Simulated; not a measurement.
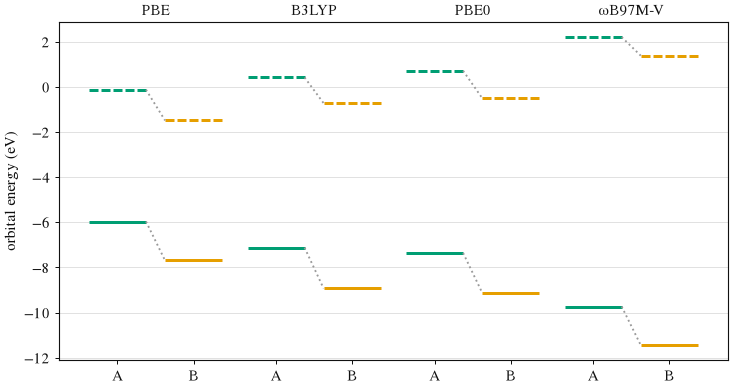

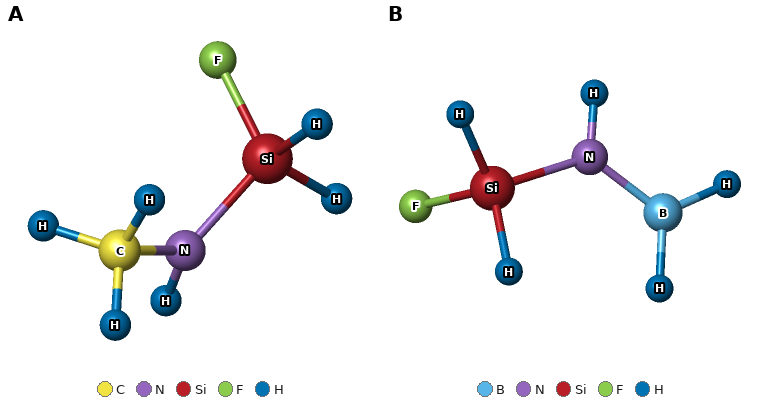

One change: A, CH₆FNSi (SMILES CN[SiH2]F), becomes B, BSiNH₅F (SMILES BN[SiH2]F). CH₃ on N is replaced by BH₂. HOMO (solid) and LUMO (dashed) computed in def2-TZVPP at PBE0-D4/def2-TZVP geometries, both minima by their frequencies, gas phase. Empty levels above zero depend strongly on the basis.

> What does the change do to HOMO and LUMO?

PBE: the HOMO falls by 1.72 eV, the LUMO falls by 1.36 eV, and the separation goes from 5.84 to 6.20 eV. B3LYP: the HOMO falls by 1.81 eV, the LUMO falls by 1.14 eV, and the separation goes from 7.54 to 8.21 eV. PBE0: the HOMO falls by 1.76 eV, the LUMO falls by 1.21 eV, and the separation goes from 8.07 to 8.62 eV. ωB97M-V: the HOMO falls by 1.71 eV, the LUMO falls by 0.82 eV, and the separation goes from 11.93 to 12.82 eV.

> Do the functionals agree on the effect?

They agree on the direction for both levels; the HOMO shift lies between −1.81 and −1.71 eV and the LUMO shift between −1.36 and −0.82 eV, while the separations themselves differ by up to 6.6 eV between functionals.

Note: one conformer of each flexible molecule.
